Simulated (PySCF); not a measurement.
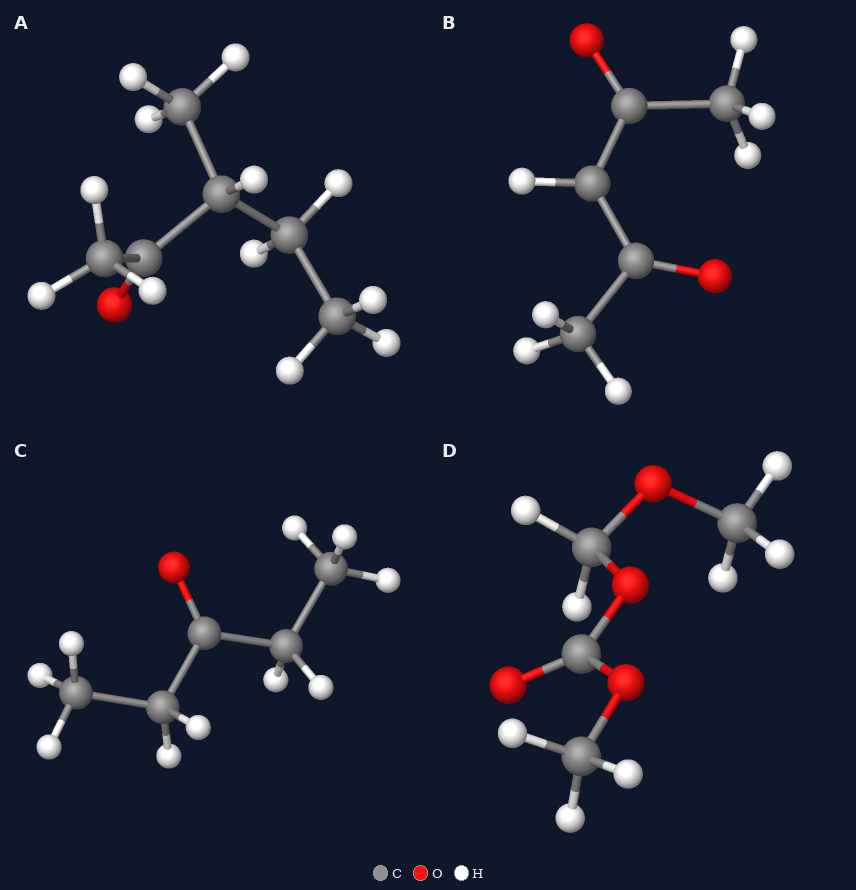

Source: calculation with PySCF.

```xyz
16
charge 0, multiplicity 1
C    -2.3508    1.7229    0.4039
O    -2.4343    0.3356    0.6104
C    -1.5041   -0.3935   -0.0621
O    -0.2131   -0.1239    0.4971
C     0.8095   -0.6828   -0.1347
O     0.7285   -1.3912   -1.1044
O     1.9345   -0.3342    0.4785
C     3.1188   -0.8687   -0.0829
H    -1.4157    2.1388    0.8139
H    -2.4070    1.9717   -0.6730
H    -3.2043    2.1815    0.9195
H    -1.7397   -1.4598    0.0709
H    -1.4638   -0.1562   -1.1434
H     3.1269   -1.9667   -0.0121
H     3.2157   -0.5871   -1.1417
H     3.9478   -0.4493    0.4987
```

> Which panel shows the molecule in this file?

D. The file holds C4H8O4, `COCOC(=O)OC`.

Timing: 4 timed runs behind this (inputs of 14 to 19 atoms) needed 48 s to 3.8 min of wall time each, on one thread (processor not recorded).
